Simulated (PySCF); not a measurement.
**C₃H₁₀N₂Si (SMILES C[SiH]1NCCN1): density, localisation and related maps**

```xyz
16

C     1.7014    0.7194   -0.0967
Si    0.3440   -0.6545    0.0008
N    -0.4205   -0.7891    1.5034
C    -1.8460   -0.9626    1.3755
C    -2.2516   -0.1757    0.1604
N    -1.1534   -0.1497   -0.7402
H     1.2503    1.6689    0.1685
H     2.1433    0.6880   -1.1481
H     2.5870    0.5023    0.5138
H     0.9873   -1.8982   -0.4381
H    -0.1035   -1.0008    2.3903
H    -2.1756   -1.9948    1.2183
H    -2.4134   -0.5077    2.2474
H    -3.2152   -0.5708   -0.1977
H    -2.4897    0.8537    0.5733
H    -1.2332    0.4919   -1.5551
```

Geometry: GFN2-xTB, MD frame at 250 fs, 400 K.

Level of theory: PySCF, PBE0/pcSseg-1, SCF density, gas phase, non-relativistic.

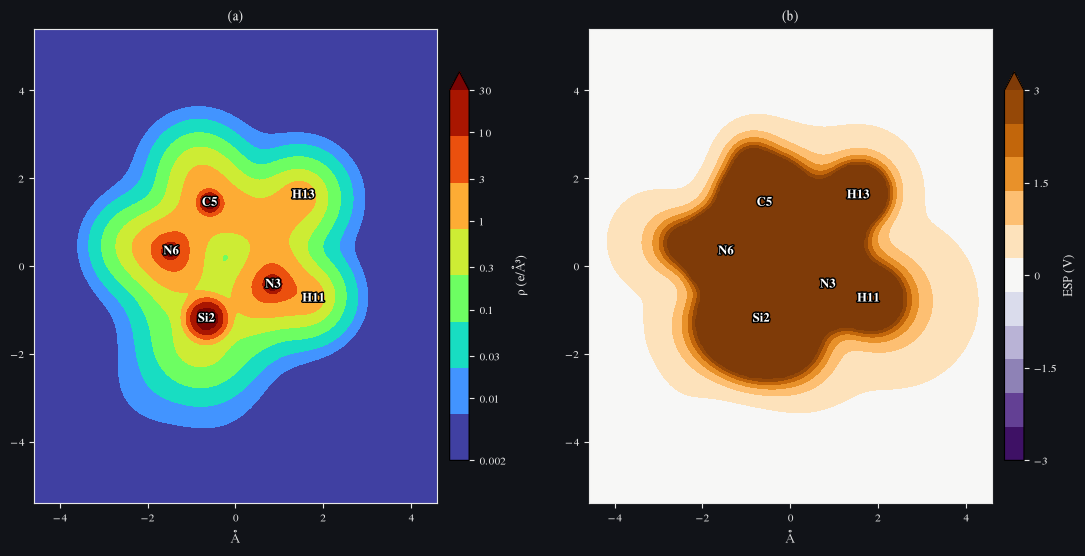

Figure 1. (a) electron density; (b) molecular electrostatic potential on the plane of atoms Si2, N3 and H11.

Q: Read the bonding off the picture.

A: Atoms in the plane: Si, N, C and H. C–N (1.42 Å): ρ is about 2 e/Å³ halfway. Si–N (1.69 Å): ρ is about 1.1 e/Å³ halfway. N–H (0.97 Å): the density is about 3.1 e/Å³ at the midpoint. Si–N (1.75 Å): ρ at the midpoint is about 1.1 e/Å³. The potential has no marked negative region in this plane.

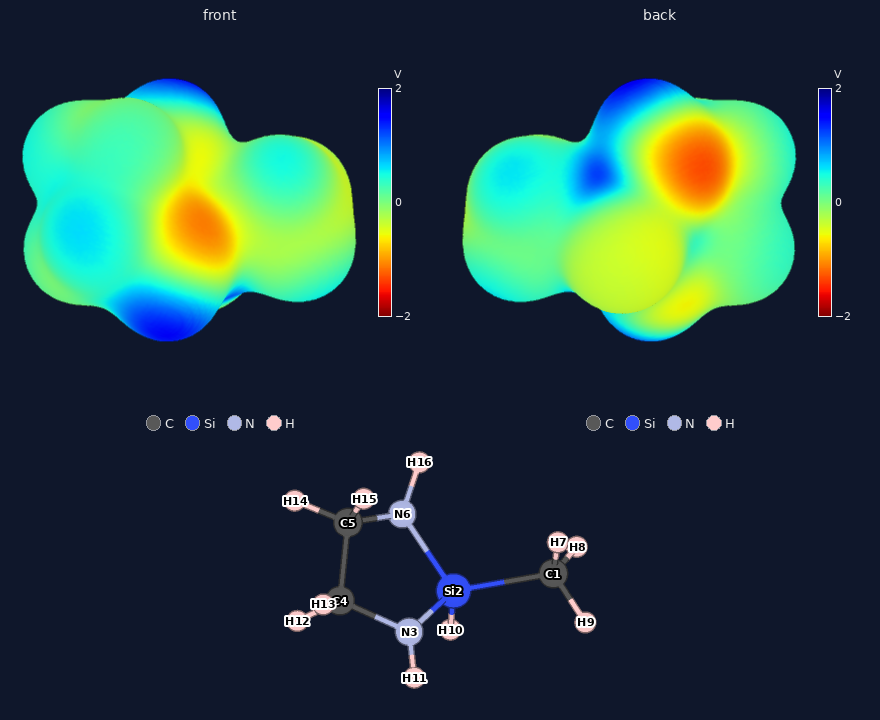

Figure 2. The molecular electrostatic potential painted on the density surface at 0.002 e/bohr³, seen from the front and from behind; red is negative and blue positive. The bare structure is drawn below in the same view.

Q: Where is the surface potential most negative and most positive?

A: The most negative region (about −1.3 V) lies over N6, the most positive (about +1.5 V) over H11 and H16. N6 is a likely acceptor of a hydrogen bond.

Q: What dipole moment does the calculation give?

A: Its dipole moment is 0.78 D.

Timing: the PBE0/pcSseg-1 NMR shielding run behind this (16 atoms in its input) took 22 s of wall time on one thread of Arm Neoverse V1, with a peak memory of 0.73 GiB. The host was shared, so the time is rough.
